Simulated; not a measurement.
## Single-point calculation of Na₂Ga

- system: Na₂Ga (I4₁/amd, 6 atoms in the cell)
- method: DFT, PBE, paw_fr, spin-orbit coupling

The structure was made by swapping elements on the sites of another compound; it need not be a known phase.

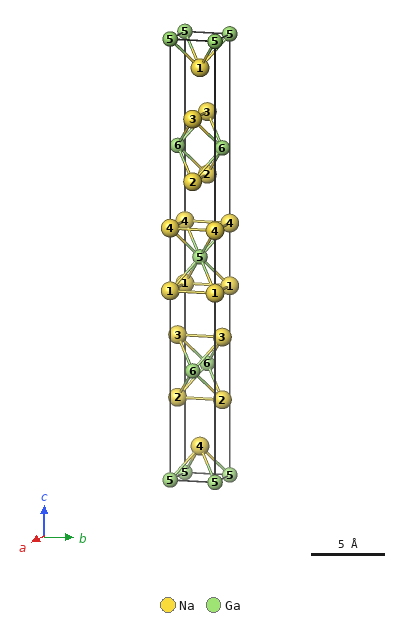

*The input geometry (ball-and-stick view of the cell 2 times as large as that of the calculation, set on its symmetry axes, seen slightly off an axis; atoms are numbered from 1 in the order of the input).*

**Input file**
```yaml
crystal:
  lattice:
    - [-1.6332782384, 1.6332782384, 15.4948141019]
    - [1.6332782384, -1.6332782384, 15.4948141019]
    - [1.6332782384, 1.6332782384, -15.4948141019]
  atoms:
    - { symbol: Na, position: [0.4289550336, 0.4289550336, 0.0] }
    - { symbol: Na, position: [0.1789550336, 0.6789550336, 0.5] }
    - { symbol: Na, position: [0.3210449664, 0.8210449664, 0.5] }
    - { symbol: Na, position: [0.5710449664, 0.5710449664, 0.0] }
    - { symbol: Ga, position: [0.0, 0.0, 0.0] }
    - { symbol: Ga, position: [0.75, 0.25, 0.5] }
basis:
  ecutwfc: 420
kpoints:
  mp_grid: { grid: [16, 16, 16] }
hamiltonian:
  xc: pbe
  pseudopotentials: { kind: paw_fr }
scf:
  occupations: { method: gaussian, width: 0.1 }
output:
  forces: true
  eigenvalues: true
  stress: true
magnetization:
  noncollinear: true
  spin_orbit: true
```

Hardware: 1 thread of Arm Neoverse V1, 24 GiB of memory available, shared host.

Run as:
```bash
dft run input.yaml --threads 1 --pin off --max-ram 2560MiB --backend cpu --events-out ev --progress --plain --runs-dir out
```

**The program's output**
```
basis.fft_grid_basis auto: the FFT boxes are laid along the combinations [[1, 0, 1], [0, 1, 1], [0, 0, 1]] of the cell's own vectors, 3.267, 3.267 and 15.666 Å long. The dense box has 24×24×108 points. Along the cell's own vectors, as sized, it would have 108×108×108, 20.25 times as many. Of the 16 symmetry operations that the crystal satisfies within crystal.symmetry.tolerance (time reversal apart; of a slab, those that keep its plane) the dense box along the cell's own vectors carries 16, and the one as laid loses 12 of those. basis.fft_grid_basis: typed keeps the cell's own vectors: state it where this run's energies or levels are differenced outside the engine with another run's, or held beside a run that keeps those vectors.
Engine: dft, aarch64-unknown-linux-gnu
Pseudopotentials: kind: paw_fr
Pseudopotential: Na, paw_fr, valence charge 9, recommended cutoff 420 eV (normal), Na.paw#standard-fr
Pseudopotential: Ga, paw_fr, valence charge 13, recommended cutoff 420 eV (normal), Ga.paw#standard-fr
Functional definition: PBE
  parameter kappa = 0.804
  parameter beta = 0.06672455060314922
  exchange = pbe_x(kappa = kappa, mu = beta*pi^2/3)
  correlation = pbe_c(beta = beta)
non-collinear run that drives no moment, with spin-orbit: no starting moment large enough to seed its density (crystal.atoms[].spin), no starting occupations that ask for one, no magnetisation constraint and no magnetic field, so the semilocal B_xc is pinned to zero
name one with --spill-dir DIR, on a local disk that has 1014.3 MiB free on top of a fifth of its size, which is kept free (a 1 TiB disk: 205.80 GiB free)
with nothing else changed it takes a maximum of at least 2.98 GiB, with nothing to spare, and 3.28 GiB leaves up to a tenth: --max-ram 3.28GiB where that set the maximum, else more of the term that did, and with no share typed, where 3.28 GiB is over 0.88 of the host's memory or its container's limit, a share of 0.88 or more that holds the maximum too (--max-ram-frac F), where one does; The budget is ten elevenths of this run's memory maximum, which was set by `override`, `--max-ram`. Only more of that lifts it, as far as the next of its terms, where there is one: `probe`, the memory found free on the host or within its container's limit (plus what this process already holds); `hard-limit-fraction`, `--max-ram-frac`'s share of the host's memory or its container's limit, at most the whole. Or run on fewer --threads (every phase holds memory for each worker), or reduce the deck (k-points, bands, cutoff, basis.xc_grid; a resume cannot: its deck is fixed); --dry-run prints the memory plan (there is none under scf.eigensolver.kind: dense, nor of a phonons: deck that is refused for the q-mesh of its integrals; under relax.cell it leaves out what runs after the relaxation; the manual's page Python interface lists what else it leaves out, under The engine at run.memory_plan())
```

**What the run reported**

```json
{"quantity": "outcome", "value": "refused by the program"}
{"quantity": "space group (tolerance 0.01 Å)", "value": "I4₁/amd (141)"}
```

**What went wrong**

Settings chosen away from the usual ones: hamiltonian.pseudopotentials set to {"kind": "paw_fr"}; magnetization set to {"noncollinear": true, "spin_orbit": true}. The program refused the input: “memory limit exceeded: the `cold-start seed` phase needs 2.98 GiB against the run's memory maximum of 2.50 GiB; largest carriers: wavefunctions 2.56 GiB, unmodelled-tail allowance 0.28 GiB, ion tables 0.07 GiB, plane-wave basis 0.07 GiB, trial-orbital tables 0.00 GiB …”

Time and hardware: the run behind this (6 atoms in its input) lasted 1.4 s of wall time on one thread of Arm Neoverse V1. The machine was shared, so the time is rough. The program was a development build.
